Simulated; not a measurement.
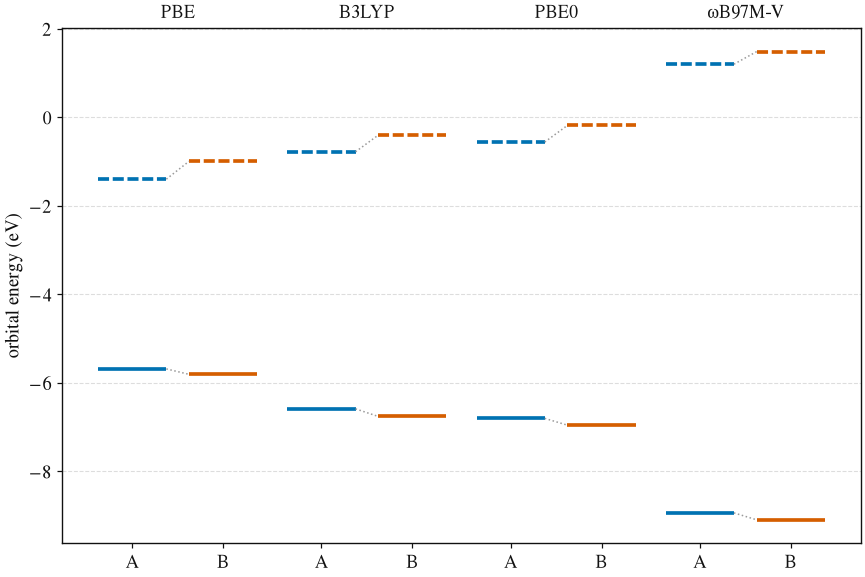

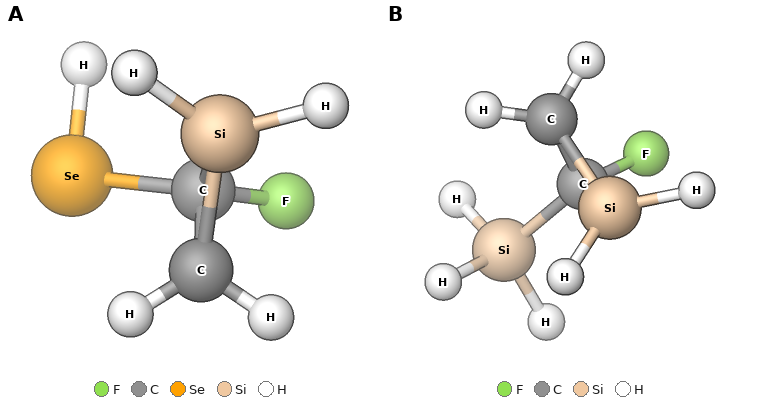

One change: A, C₂H₅FSeSi (SMILES F[C@@]1([SeH])C[SiH2]1), becomes B, C₂H₇FSi₂ (SMILES F[C@]1([SiH3])C[SiH2]1). SeH on C is replaced by SiH₃. HOMO (solid) and LUMO (dashed) computed in def2-TZVPP at PBE0-D4/def2-TZVP geometries, both minima by their frequencies, gas phase. Empty levels above zero depend strongly on the basis.

Question: What does the change do to HOMO and LUMO?

Answer: PBE: the HOMO falls by 0.12 eV, the LUMO rises by 0.40 eV, and the separation goes from 4.29 to 4.81 eV. B3LYP: the HOMO falls by 0.17 eV, the LUMO rises by 0.38 eV, and the separation goes from 5.81 to 6.36 eV. PBE0: the HOMO falls by 0.15 eV, the LUMO rises by 0.38 eV, and the separation goes from 6.24 to 6.77 eV. ωB97M-V: the HOMO falls by 0.16 eV, the LUMO rises by 0.28 eV, and the separation goes from 10.14 to 10.58 eV.

Question: Do the functionals agree on the effect?

Answer: They agree on the direction for both levels; the HOMO shift lies between −0.17 and −0.12 eV and the LUMO shift between 0.28 and 0.40 eV, while the separations themselves differ by up to 5.9 eV between functionals.
